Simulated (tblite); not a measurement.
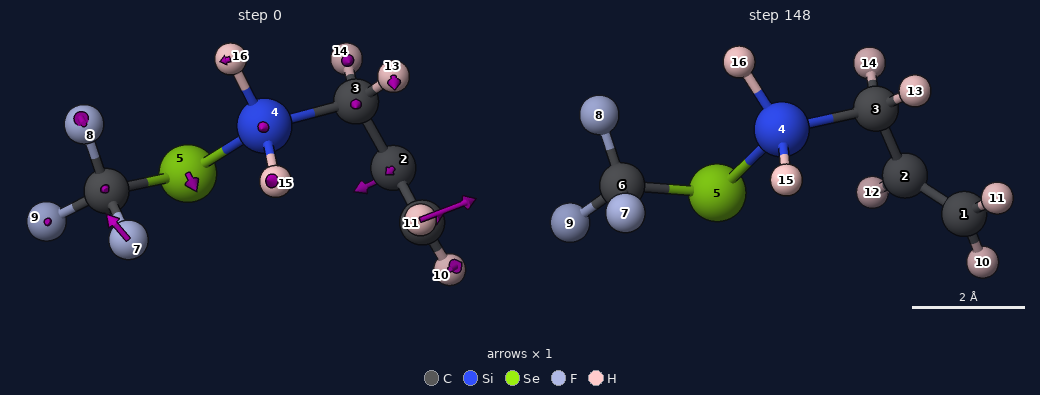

The structure of C4H7F3SeSi before (left) and after (right) a relaxation, at one scale. The purple arrows give the displacements, at their true length.

Style: ball-and-stick. Shown from a free direction.

These are results of tblite, GFN2-xTB geometry optimisation, gas phase, not measurements. 

### What changed between the two?

The atom that moves furthest after the best rigid fit is H11 (1.21 Å). Largest moves by element: H 1.21 Å, F 0.65 Å, C 0.51 Å, Se 0.44 Å, Si 0.25 Å. Among the contacts that change: C6–F9 1.392 → 1.325 Å, C6–F8 1.386 → 1.337 Å, C6–F7 1.379 → 1.339 Å, C3–Si4 1.868 → 1.906 Å. Bond angles that change, for instance: C3–Si4–Se5 108.8° → 103.9°, C3–C2–H12 118.9° → 114.7°, C3–Si4–H15 109.5° → 113.3°. Among other motions, groups turn about C2–C3 by about 45°. The energy falls by 8.32 kcal/mol in 148 geometry steps. The run took 1.1 s on 1 thread of Arm Neoverse V2 (shared host).
